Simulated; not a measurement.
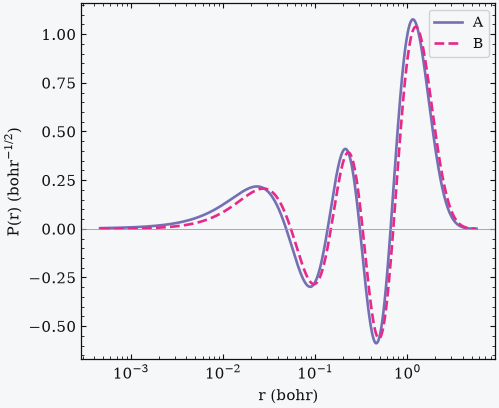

The hassium ion Hs⁴⁺ in [Rn] 5f14 6d4 (open shells shared over both j by 2j + 1) was computed with two values of the speed of light (atomic units): c = 205.554; c = 685.18. The calculation used the in-house radial solver at this level: Dirac Kohn-Sham, LDA (Slater exchange, Perdew-Wang correlation), spin-unpolarised, spherical densities, point nucleus.

The plot shows P(r) = r R(r) of the 6p1/2 orbital in both runs (large components where relativistic).

Q: Which curve belongs to which run?

Answer: A is c = 205.554 (⟨r⟩ = 1.26 bohr, eigenvalue −91.9 eV); B is c = 685.18 (⟨r⟩ = 1.36 bohr, eigenvalue −82.5 eV). A lower speed of light strengthens relativity, which contracts s and p1/2 orbitals.

Two timed runs behind this needed 0.2 s of wall time each, on one thread (processor not recorded).
